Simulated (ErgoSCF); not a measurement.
# [SiH3]+ (SMILES [SiH3+]) at 3 levels

We compute a comparison of 3 runs (HF/cc-pVDZ, B3LYP/6-31G*, B3LYP/cc-pVDZ) of [SiH3]+. 

The results are computed with ErgoSCF 3.8.

4 further runs of the same task are left out: 4 that didn't finish.

## 1. Starting point

The species is [SiH3]+ (4 atoms), meant as a singlet with charge +1. As SMILES, `[SiH3+]`. Geometry: relaxed at PBE0-D4/def2-TZVP.

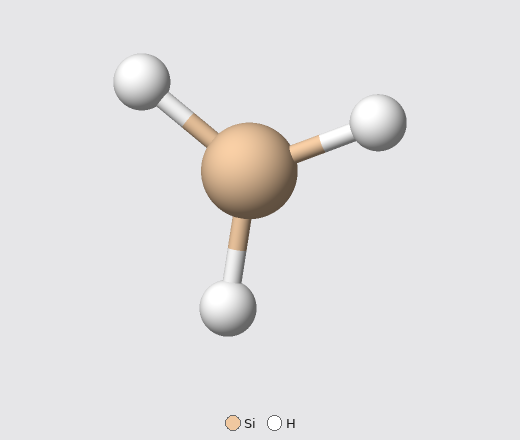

The structure, seen from a chosen angle (silicon light orange, hydrogen white).

## 2. A single-point energy at HF/cc-pVDZ (run 1)

run.inp

```
set_nthreads(1)
molecule_inline
Si 0.00000000 0.00000000 0.00000000
H  1.29805288 1.27632102 2.10326518
H  -0.22374357 -2.77260617 -0.01870829
H  -1.07430930 1.49609617 -2.08455689
EOF
charge = 1
scf.output_mulliken_pop = 1
scf.max_number_of_iterations = 120
tmpdir = "."
basis = "cc-pVDZ"
scf.use_diagonalization = 1
run "HF"
```

The basis set cc-pVDZ is read from a file made from the Basis Set Exchange's data (not shown).

The run is started by

```bash
$ ergo run.inp
```

Standard output:

```text
[...]
INSC SCF_general constructor, number of basis functions: 33
[...]
INSC Energy   1 =       -109.40873839083
[...]
INDE E_LUMO =         -0.24549216517
[...]
INSC Energy  10 =       -290.34672682161  ( diff     -0.000000000002103 )
[...]
RESC CONVERGED after  10 iterations.
RESC FINAL ENERGY:       -290.34672682161
[...]
INSC SCF: dipole_moment_x [atomic units] =      -0.00000233
INSC SCF: dipole_moment_y [atomic units] =       0.00003764
INSC SCF: dipole_moment_z [atomic units] =      -0.00000532
[...]
```

Wall time 3.6 s (1 thread of Arm Neoverse V1, shared host); peak memory 0.26 GiB.

## 3. The energy at B3LYP/6-31G(d) (spherical functions) (run 2)

ergo.in

```
# single point, H3Si
set_nthreads("env")
spin_polarization = 0
basis = "6-31G*"
XC.angint = 41
tmpdir = "."
scf.use_diagonalization = 1
scf.max_number_of_iterations = 120
charge = 1
XC.sparse_mode = 0
XC.radint = 1e-11
scf.output_mulliken_pop = 1
molecule_inline Angstrom
Si     0.000000     0.000000     0.000000
H      0.686900     0.675400     1.113000
H     -0.118400    -1.467200    -0.009900
H     -0.568500     0.791700    -1.103100
EOF
run "B3LYP-G"
```

The basis set 6-31G* is read from a file made from the Basis Set Exchange's data (not shown).

The run is started by

```bash
$ ergo < ergo.in
```

Standard output:

```text
[...]
INDF Weighted mixed functional:
[...]
INSC Energy   1 =       -150.01411701878
[...]
INDE E_LUMO =         -0.38676679266
[...]
INSC Energy   9 =       -290.93144536948  ( diff     -0.000000000003354 )
[...]
RESC CONVERGED after   9 iterations.
RESC FINAL ENERGY:       -290.93144536948
[...]
INSC SCF: dipole_moment_x [atomic units] =      -0.00000151
INSC SCF: dipole_moment_y [atomic units] =       0.00003260
INSC SCF: dipole_moment_z [atomic units] =      -0.00000409
[...]
```

It took 1.7 s on 1 thread of Arm Neoverse V1, shared host; peak memory 0.26 GiB.

## 4. A single-point energy at B3LYP/cc-pVDZ (run 3)

run.inp

```
# B3LYP-G on H3Si
set_nthreads("env")
charge = 1
XC.sparse_mode = 0
basis = "cc-pVDZ"
scf.use_diagonalization = 1
XC.radint = 1e-11
scf.max_number_of_iterations = 120
scf.output_mulliken_pop = 1
XC.angint = 41
tmpdir = "."
molecule_inline
Si   0.00000000   0.00000000   0.00000000
H    1.29805288   1.27632102   2.10326518
H   -0.22374357  -2.77260617  -0.01870829
H   -1.07430930   1.49609617  -2.08455689
EOF
run "B3LYP-G"
```

The basis set cc-pVDZ is read from a file made from the Basis Set Exchange's data (not shown).

The run is started by

```bash
$ ergo run.inp
```

Standard output:

```text
[...]
INDF Weighted mixed functional:
[...]
INSC Energy   1 =       -112.80861899540
[...]
INDE E_LUMO =         -0.38766292042
[...]
INSC Energy   9 =       -290.94841209291  ( diff     -0.000000000016598 )
[...]
RESC CONVERGED after   9 iterations.
RESC FINAL ENERGY:       -290.94841209291
[...]
INSC SCF: dipole_moment_x [atomic units] =      -0.00000136
INSC SCF: dipole_moment_y [atomic units] =       0.00003027
INSC SCF: dipole_moment_z [atomic units] =      -0.00000553
[...]
```

It took 3.9 s on 1 thread of Arm Neoverse V1, shared host; peak memory 0.26 GiB.

## 5. All runs side by side

```
run                               level  integration grid  radint  energy (Eh)  wall time
  1                          HF/cc-pVDZ                 –       –  -290.346727      3.6 s
  2  B3LYP/6-31G* (spherical functions)             Turbo   1e-11  -290.931445      1.7 s
  3                       B3LYP/cc-pVDZ             Turbo   1e-11  -290.948412      3.9 s
```

## 6. Results

| quantity | value |
| --- | --- |
| run 3: total energy | -290.94841 Eh |

All runs together took 9.2 s, the longest 3.9 s.
